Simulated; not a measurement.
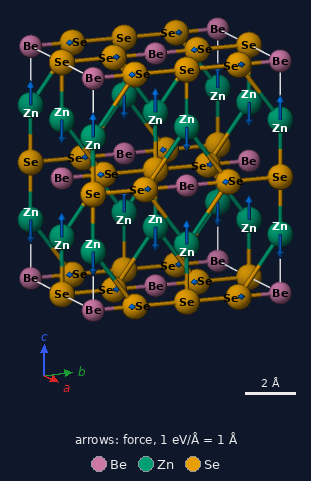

Starting geometry of solid BeZn₂Se₃ (a generated structure, set up in Fmmm) (coarse preliminary run) with the computed forces as blue arrows. Style: ball-and-stick. Shown: the conventional cell (4 times the calculation's cell), slightly off an axis. Lengths and directions refer to the drawn axes.

The calculation used DFT PBE, scalar-relativistic, plane waves, PAW. (plane-wave cutoff 420 eV; k-point mesh 4 × 4 × 4; occupations gaussian; smearing width 0.1 eV; no spin polarisation; cell and atoms relaxed; force threshold 0.04 eV/Å; at most 70 steps)

> Is this structure relaxed? If not, where do the atoms go?

It isn't relaxed: the largest force vector, on Zn atoms, is 1.04 eV/Å. The final displacements follow the starting forces only in part (cosine between the two patterns 0.38). The energy falls by 504 meV per atom in 19 accepted moves (22 points after the start). The largest force component goes from 1 to 0.0091 eV/Å. The pressure goes from 16.14 to 0.01 GPa. At 3 points the geometry stayed and the basis and grid were re-selected for the new cell (energy shift of 35.9 meV per atom at most each time). The largest moves relative to the cell, 0.80 Å, are those of Se atoms. Largest moves by element: Se 0.80 Å, Zn 0.09 Å. Be stays in place. Cell: a 6.444 → 9.495 Å (+47.4 %), b 8.224 → 12.338 Å (+50.0 %), c 9.616 → 8.661 Å (−9.9 %). Volume +99.1 %. Near-neighbour distances that change, for instance: Se–Se 3.252 → 5.261 Å, Se–Se 2.278 → 4.218 Å, Be–Zn 2.432 → 2.099 Å, Se–Zn 3.046 → 2.865 Å. Near contacts open: Se–Se (2.28 → 4.22 Å). The space group stays Fmmm (No. 69). The run took 3.9 min on 1 thread of Intel(R) Xeon(R) Processor @ 2.70GHz (shared host), peak memory 0.61 GiB.
